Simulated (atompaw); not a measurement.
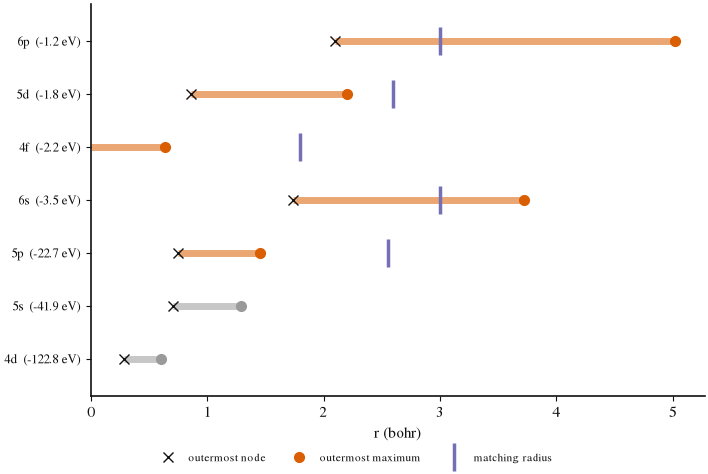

Figure 1. Outer shells of the all-electron reference atom: each bar runs from the outermost node (or the nucleus) to the outermost maximum of u(r); the tick is the radius chosen for the pseudo-wave. Shells without a tick have no pseudo-wave of their own. Levels, nodes and maxima are from ld1.x, scalar-relativistic.

- Radii against the shells: 5p: 2.55 bohr, outside the maximum; 6s: 3.00 bohr, between node and maximum; 4f: 1.80 bohr, outside the maximum; 5d: 2.60 bohr, outside the maximum; 6p: 3.00 bohr, between node and maximum.

**Pseudopotential generation, with input and output: Pm**

- system: promethium (Pm, Z = 61), core [Kr] 4d10 5s2, reference valence 4f5 5p6 5d0 6s2 6p0, valence charge 13.
- method: PAW (atompaw) potential, PBE, scalar-relativistic, made with atompaw 4.2.0.5

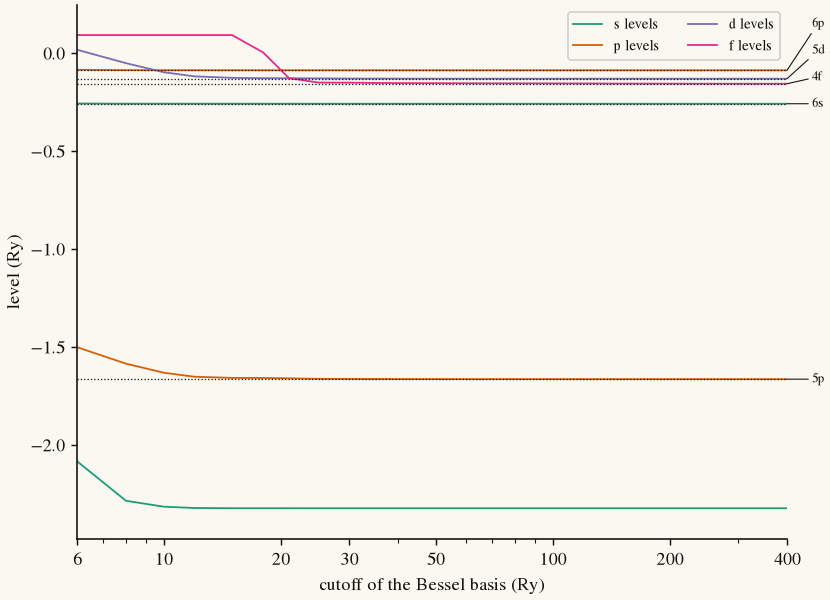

Figure 2. The pseudo-atom Hamiltonian at the reference potential is diagonalised in spherical Bessel functions (20 bohr box) up to the cutoff. Curves: the lowest levels of each channel that holds a bound state. Dotted lines: the all-electron valence levels.

- Ghost states: ghost state below the valence levels: s at -31.6 eV. A ghost is a state of the pseudo-atom that lies below a valence level of its channel, or is bound in a channel without one, and matches no all-electron valence level; bound levels above the valence ones can be real empty states. In Ry: s -2.33.
- Onset of the ghost: the lowest s curve lies clearly below the lowest valence level of its channel already at the lowest cutoff, 6 Ry, and ends at -2.33 Ry.
- All-electron valence levels: 6s: -0.26 Ry; 5p: -1.67 Ry; 6p: -0.09 Ry; 5d: -0.13 Ry; 4f: -0.16 Ry.

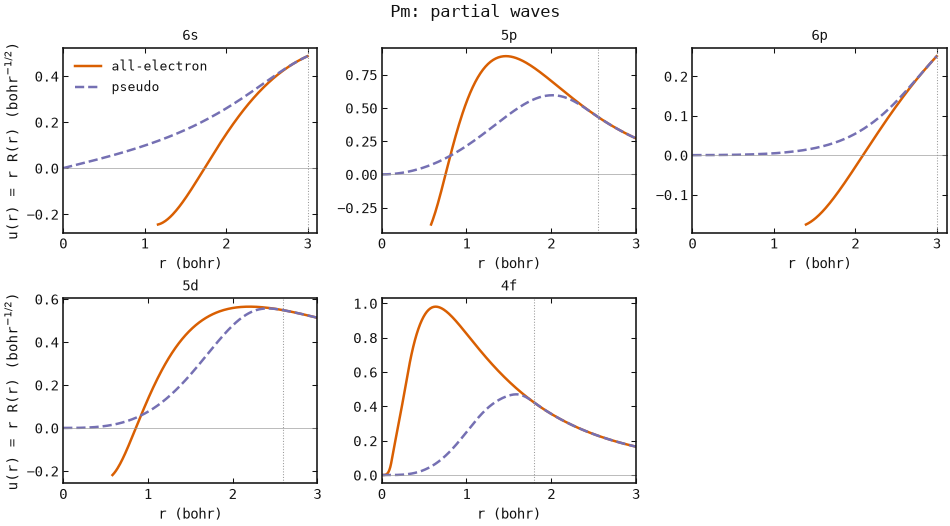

Figure 3. All-electron valence functions (solid) with their pseudo partners (dashed). Dotted lines mark the matching radii. The innermost oscillations of some all-electron curves aren't drawn. Pseudo-waves: 6s has no node; 5p has no node; 6p has no node; 5d has no node; 4f has no node. 6p has no node although a lower shell of the same l is in the valence; a PAW or ultrasoft set allows that, since orthogonality runs through the overlap operator.

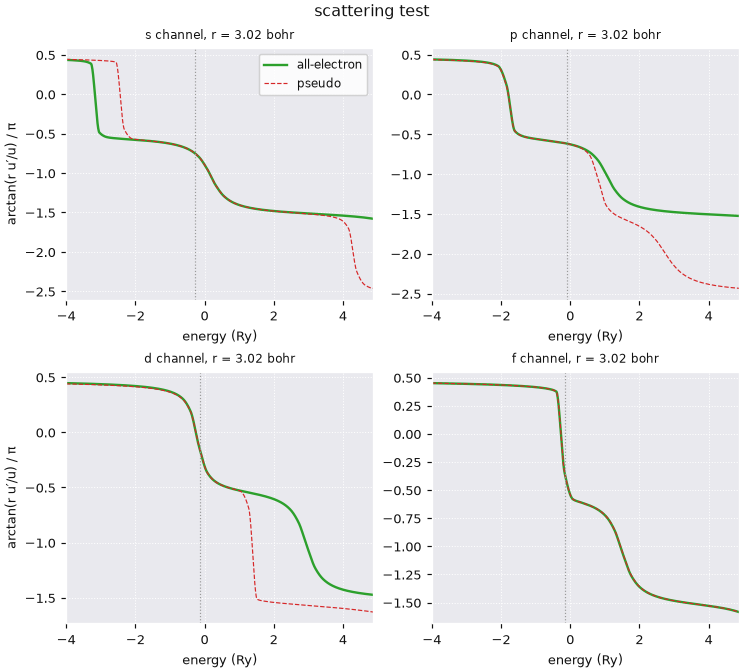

Figure 4. Unwrapped phase arctan(r u′/u) in units of π against energy, all-electron (solid) and pseudo (dashed); the pseudo phase is matched to the all-electron one at the reference energy. Here u = r R(r). A near-vertical step is a level narrower than the spacing of the points behind the curves. The dotted line marks the reference energy of the channel.

- Ghost states: Going away from the reference energies, the phases part by more than π/2 in: s at about 4.3 Ry (above its reference energy, pseudo phase lower); s at about -2.4 Ry (below its reference energy, pseudo phase higher, at the flagged ghost); p at about 2.7 Ry (above its reference energy, pseudo phase lower); d at about 1.4 Ry (above its reference energy, pseudo phase lower). Such a step is either a state that only one of the two atoms has or an ordinary level shifted in energy. The separate test gives: ghost state below the valence levels: s at -31.6 eV.
- Range over which the phases agree within 0.05 rad: s: between about -2.2 and 3.5 Ry; p: up to about 0.4 Ry; d: up to about 1.1 Ry; f: over the whole range drawn.

Input and output of the run follow.

The input:
```
Pm 61
GGA-PBE scalarrelativistic loggrid 2001 logderivrange -4 5 226
6 6 5 4 0 0
6 1 0
5 2 0
4 3 5
0 0 0
c
c
c
c
c
v
c
c
c
v
v
c
c
v
v
3
3.00 2.70 2.00 2.30
y
0.4
n
n
y
0.7
n
y
4.15
n
custom polynom2 7 10 vanderbiltortho besselshape
bessel
3.00
3.00
2.55
3.00
2.60
3.00
1.80
1.80
```

The lines that ask for output files, and the closing END, are left off the end of the input.

Command:
```bash
atompaw < Pm.input > Pm.log
```

The program's output:
```
 Completed calculations for Pm (AE)

 Exchange-correlation type: GGA, Perdew-Burke-Ernzerhof

 Radial integration grid is logarithmic
 r0 =   1.1058793E-04 h =   6.7458638E-03   n =      2001 rmax =   8.0000000E+01

 Scalar relativistic calculation

 AEatom converged in  57 iterations
   nz     =  61.00
   delta  =       1.641289256179E-15

 All Electron Orbital energies:
  n  l      occupancy      energy
  1  0      2.0000000E+00 -3.3092408E+03
  2  0      2.0000000E+00 -5.3803790E+02
  3  0      2.0000000E+00 -1.1732819E+02
  4  0      2.0000000E+00 -2.3328206E+01
  5  0      2.0000000E+00 -3.0776446E+00
  6  0      2.0000000E+00 -2.6037680E-01
  2  1      6.0000000E+00 -4.8045542E+02
  3  1      6.0000000E+00 -9.9250283E+01
  4  1      6.0000000E+00 -1.7397065E+01
  5  1      6.0000000E+00 -1.6664010E+00
  6  1      0.0000000E+00 -8.9681363E-02
  3  2      1.0000000E+01 -7.4484697E+01
  4  2      1.0000000E+01 -9.0226417E+00
  5  2      0.0000000E+00 -1.3255915E-01
  4  3      5.0000000E+00 -1.5829904E-01

 Total energy
   Total                    :   -20041.13176808428398

 ---
 Completed calculations for Pm (SC)

 Exchange-correlation type: GGA, Perdew-Burke-Ernzerhof

 Radial integration grid is logarithmic
 r0 =   1.1058793E-04 h =   6.7458638E-03   n =      2001 rmax =   8.0000000E+01

 Scalar relativistic calculation

 SCatom converged in   5 iterations
   nz     =  61.00
   delta  =       6.116143713603E-15

 Valence Electron Orbital energies:
  n  l      occupancy      energy
   6  0      2.0000000E+00 -2.6037680E-01
   5  1      6.0000000E+00 -1.6664010E+00
   6  1      0.0000000E+00 -8.9681368E-02
   5  2      0.0000000E+00 -1.3255915E-01
   4  3      5.0000000E+00 -1.5829904E-01

 Total energy
   Total                    :   -20041.13176809906145
   Valence                  :     -534.27185199558960

 PAW parameters:
       lmax =            3
         rc =    3.0147036244253580
        irc =         1515
   rc_shape =    2.7062489457014269
    rc_vloc =    2.0111996689564395
    rc_core =    2.3017175618007055
   Vloc: truncated form - Vps(r)=A.sin(qr)/r for r<rc
   Projector type: improved polynomial pseudization + Vanderbilt ortho.
   Bessel compensation charge shape zeroed at   2.7062E+00

 Number of basis functions     8
 No.   n  nodes  l      Energy         Cp coeff         Occ
  1    6    5    0   -0.2603768E+00  0.2607787E+03  0.2000000E+01
  2  999    6    0    0.4000000E+00  0.2649054E+02  0.0000000E+00
  3    5    3    1   -0.1666401E+01 -0.7884652E+02  0.6000000E+01
  4    6    4    1   -0.8968137E-01  0.8077978E+03  0.0000000E+00
  5    5    2    2   -0.1325591E+00  0.5046428E+02  0.0000000E+00
  6  999    3    2    0.7000000E+00  0.4922257E-01  0.0000000E+00
  7    4    0    3   -0.1582990E+00 -0.8780279E+02  0.5000000E+01
  8  999    1    3    0.4150000E+01  0.6517366E+02  0.0000000E+00

 Eigenvalues of overlap operator (in the basis of projectors):
    1        1.72825048E-02
    2        3.75320226E-01
    3        8.04970603E-01
    4        1.60983293E+00
    5        1.10265432E+03
    6        3.35913330E+05
    7        1.65518386E+06
    8        2.61536767E+09

 Orbital leakage outside PAW augmentation regions
   orb  is_core?  %out_of_sphere
   1 0    T           0.00
   2 0    T           0.00
   3 0    T           0.00
   4 0    T           0.00
   5 0    T           0.60
   6 0    F          82.57
   2 1    T           0.00
   3 1    T           0.00
   4 1    T           0.00
   5 1    F           3.17
   6 1    F          95.32
   3 2    T           0.00
   4 2    T           0.00
   5 2    F          48.64
   4 3    F           2.19

 Summary of PAW energies
   Total valence energy     :   -534.27184880646666
   Smooth energy            :     15.54916377205805
   One center               :   -549.82101257852469
   Smooth kinetic           :     11.94936389318899
   Vloc energy              :      0.07245543733853
   Smooth exch-corr         :     -4.36171196350661
   One-center xc            :   -452.88395640523663
```

Key numbers:

- outcome: generated, with a ghost state
- cutoffs needed: 90 Ry and 260 Ry (the cutoffs, on a coarse ladder, from which the occupation-weighted sum of valence levels, in a spherical-Bessel basis at the reference potential, stays within 10 and 1 mRy of its value at 400 Ry); ghost states and empty shells don't enter this sum
- ghost test: ghost state below the valence levels: s at -31.6 eV (spherical-Bessel basis up to 400 Ry, 20 bohr box)
- lowest eigenvalue of the overlap operator S in a Bessel basis (separate test): 0.33 (s channel)
- overlap eigenvalues printed by atompaw (projector basis): 0.0173, 0.375, 0.805, 1.61, 1.1e+03, 3.36e+05, 1.66e+06, 2.62e+09
- share of each valence orbital outside the PAW sphere: 6s 83 %, 5p 3 %, 6p 95 %, 5d 49 %, 4f 2 %
- range over which the phases arctan(r u′/u) at the test radius agree within 0.05 rad (a looser test near the poles than one of phase shifts): s: between about -2.2 and 3.5 Ry; p: up to about 0.4 Ry; d: up to about 1.1 Ry; f: over the whole range computed
- valence energy, all-electron and PAW: −534.2719 and −534.2718 Ry
- hardware: 1 CPU thread, shared host
- wall time: 19 s

Remarks:

The potential has a bound ghost state, so it can't be used as it stands. The largest overlap eigenvalue is huge, which shows projectors of very large norm; these can arise where the partial waves of a channel are much alike inside the sphere. The scattering phases part by more than π/2 and stay apart in p from about 2.7 Ry: a level there is either far displaced or one that only the pseudo-atom has.
